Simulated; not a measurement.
BaSrMn$_{2}$O$_{6}$

```
CELL_PARAMETERS angstrom
5.62174 0.00000 0.00000
-2.81087 4.86857 0.00000
0.00000 0.00000 9.31909
ATOMIC_POSITIONS crystal
Ba 0.00000 0.00000 0.99713
Sr 0.00000 0.00000 0.52225
Ba 0.33333 0.66667 0.25151
Sr 0.66667 0.33333 0.74987
Mn 0.33333 0.66667 0.61133
Mn 0.66667 0.33333 0.11176
Mn 0.33333 0.66667 0.88563
Mn 0.66667 0.33333 0.38762
O 0.81419 0.62837 0.24950
O 0.18398 0.81602 0.74704
O 0.37163 0.18581 0.24950
O 0.18398 0.36795 0.74704
O 0.81419 0.18581 0.24950
O 0.63205 0.81602 0.74704
O 0.50174 0.00348 0.99374
O 0.50225 0.49775 0.50402
O 0.99652 0.49826 0.99374
O 0.50225 0.00451 0.50402
O 0.50174 0.49826 0.99374
O 0.99549 0.49775 0.50402
```

Space group P3m1; a generated structure, not necessarily the stable one; the SCF solution may not be the lowest one; Hubbard U of 3.9 eV on Mn d only; the program warned that another magnetic order may lie lower; spin-polarised.

These are results of DFT PBE+U, scalar-relativistic, plane waves, PAW, not measurements.

In a PAW calculation such maps are meaningful between the atoms, not at the nuclei.

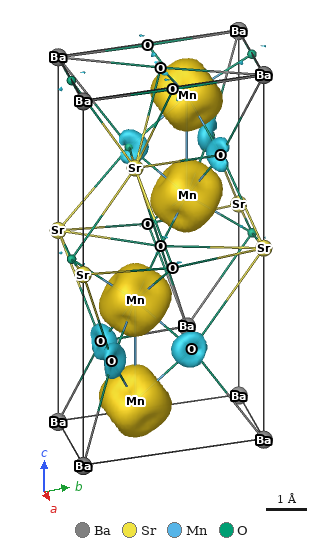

Figure 1. Isosurfaces of the magnetisation density (up minus down) at +0.2 (yellow) and −0.2 e/Å³ (cyan), seen at an oblique angle. Sticks mark near contacts.

### Describe the spin distribution.

The spin density sits on Mn: +2.8 μB (×4) in one cell of 20 atoms, with smaller moments on O (up to −0.15 μB): parallel moments (a ferromagnetic arrangement) in this solution. The cell of the calculation (20 atoms) carries 12.0 μB of net spin moment.

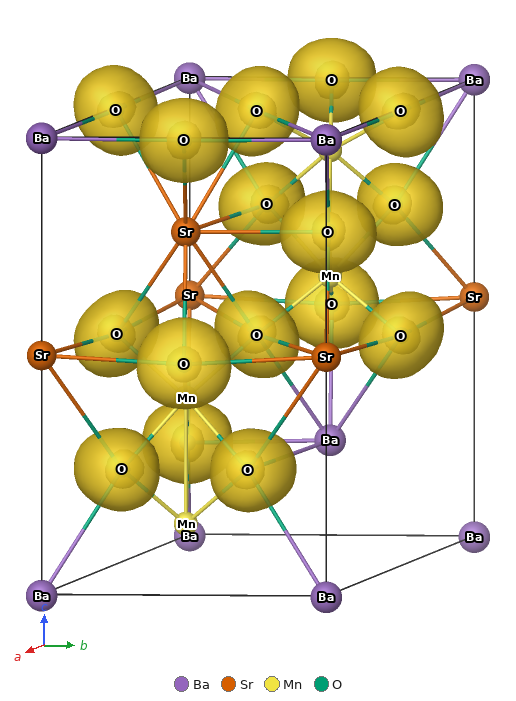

Figure 2. Isosurface of the electron localisation function at 0.7 (yellow), seen at an oblique angle. Only the valence region is drawn (cores and ρ < 0.01 e/Å³ removed). Sticks mark near contacts.

### Identify the bonds, lone pairs and shells in this picture.

At this value the surface marks out twelve regions wrapped around O (the valence shell of each), counted in one cell of 20 atoms. Any copies at cell faces, edges or corners count once.


Mn–O (1.92 Å): the ELF peaks at about 0.80 in the valence shell of O, 0.6 Å from its nucleus, and is about 0.20 at the midpoint; no shared electron pair shows on this line. Mn–Mn (2.56 Å): the ELF is about 0.10 at the midpoint: no shared electron pair shows on this line.

Time and hardware: the PBE+U cell relaxation behind this (20 atoms in its input) took 21 min on 4 threads of Intel Xeon at 2.7 GHz, with a peak memory of 1.9 GiB. Command: `dft run input.yaml --threads 4 --pin off --max-ram 10240MiB --backend cpu --events-out ev --progress --plain --runs-dir out`. The host was shared, and the program was a development build.
